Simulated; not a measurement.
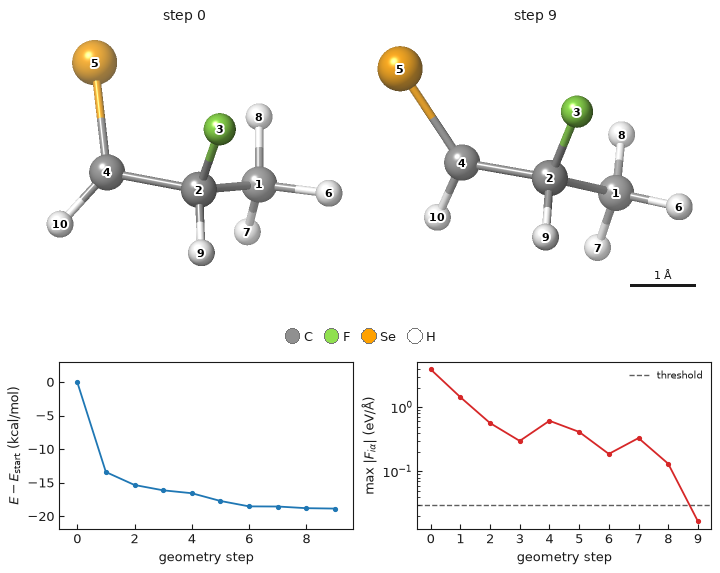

First and last geometry of a relaxation of C3H5FSe (coarse preliminary run), with the history of the run. Style: ball-and-stick. Shown from a free direction.

The start comes from a force field.

Theory: RKS PBE-D4/def2-SVP.

The input:
```yaml
crystal:
  periodic: [false, false, false]
  atoms:
    - {symbol: C, position_ang: [-0.969900, 0.346800, -0.325600]}
    - {symbol: C, position_ang: [0.297700, -0.361400, -0.466000]}
    - {symbol: F, position_ang: [1.122500, 0.344100, -1.310500]}
    - {symbol: C, position_ang: [1.015900, -0.503400, 0.872200]}
    - {symbol: Se, position_ang: [1.337500, 1.195900, 1.727000]}
    - {symbol: H, position_ang: [-1.484500, 0.515700, -1.340900]}
    - {symbol: H, position_ang: [-1.691100, -0.166600, 0.323300]}
    - {symbol: H, position_ang: [-0.810600, 1.421500, 0.081300]}
    - {symbol: H, position_ang: [0.118500, -1.345000, -0.861800]}
    - {symbol: H, position_ang: [1.147100, -1.498800, 1.304100]}
basis:
  gaussian: {orbitals: def2-SVP}
hamiltonian: {xc: pbe, dispersion: d4}
relax: {f_tol: 0.03, max_steps: 200}
```

Command:
```bash
dft run in.yaml --threads 4 --pin off --events-out ev --progress --plain --max-ram 10444MiB
```

**What do the curves and the structures tell?**

It converged. The atom that moves furthest after the best rigid fit is Se5 (1.16 Å). By element the largest moves are Se 1.16 Å, H 0.89 Å, F 0.33 Å, C 0.22 Å. Some distances before and after: C4–Se5 1.929 → 1.766 Å, C1–C2 1.459 → 1.531 Å, C1–H8 1.160 → 1.107 Å, C2–H9 1.075 → 1.121 Å. Bond angles that change, for instance: C2–C4–Se5 112.7° → 126.3°, Se5–C4–H10 127.4° → 120.4°, C2–C4–H10 119.2° → 113.3°. Among other motions, groups turn about C2–C4 by about 55°. The energy falls by 18.9 kcal/mol in 9 geometry steps. The largest force component goes from 3.9 to 0.017 eV/Å.

| step | E − E(0), kcal/mol | largest force component, eV/Å |
| --- | --- | --- |
| 0 | 0.00 | 3.8897 |
| 1 | -13.42 | 1.4359 |
| 2 | -15.35 | 0.5669 |
| 3 | -16.14 | 0.2986 |
| 4 | -16.58 | 0.6150 |
| 5 | -17.73 | 0.4130 |
| 6 | -18.54 | 0.1875 |
| 7 | -18.56 | 0.3310 |
| 8 | -18.81 | 0.1320 |
| 9 | -18.86 | 0.0168 |

Run time: the run behind this (10 atoms in its input) took 11 s of wall time on 4 threads of Arm Neoverse V2. The host was shared, and the program was a development build.
